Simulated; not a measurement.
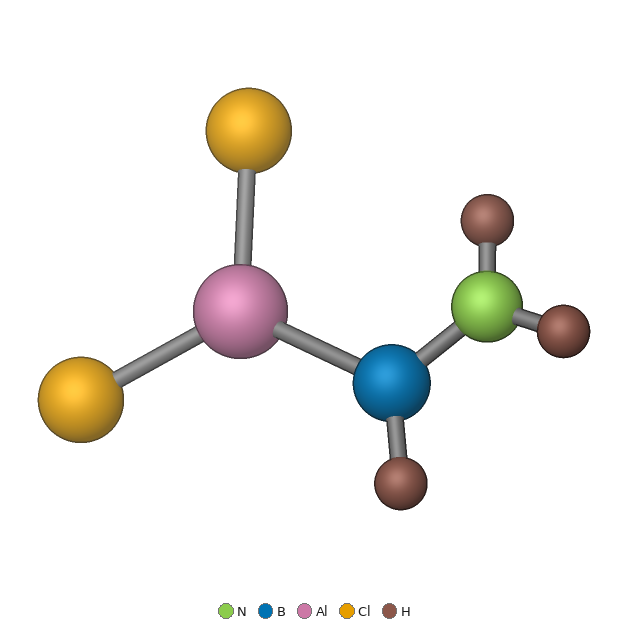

The picture shows a molecular structure as a ball-and-stick model.

Computed geometry: PBE0-D4/def2-TZVP optimisation.

What is the molecular formula?

AlBCl2H3N, 8 atoms: 1 aluminium, 1 boron, 2 chlorine, 3 hydrogen and 1 nitrogen.

Write the SMILES.

N[BH][Al]([Cl])[Cl]

Which point group does it belong to?

Cs.

Name some functional groups or characteristic bonds that it holds.

Among them: B–H bond.

The PBE0-D4/def2-TZVP relaxation behind this (8 atoms in its input) took 55 s of wall time on 2 threads of Arm Neoverse V2. The host was shared with other jobs. The program was a development build.
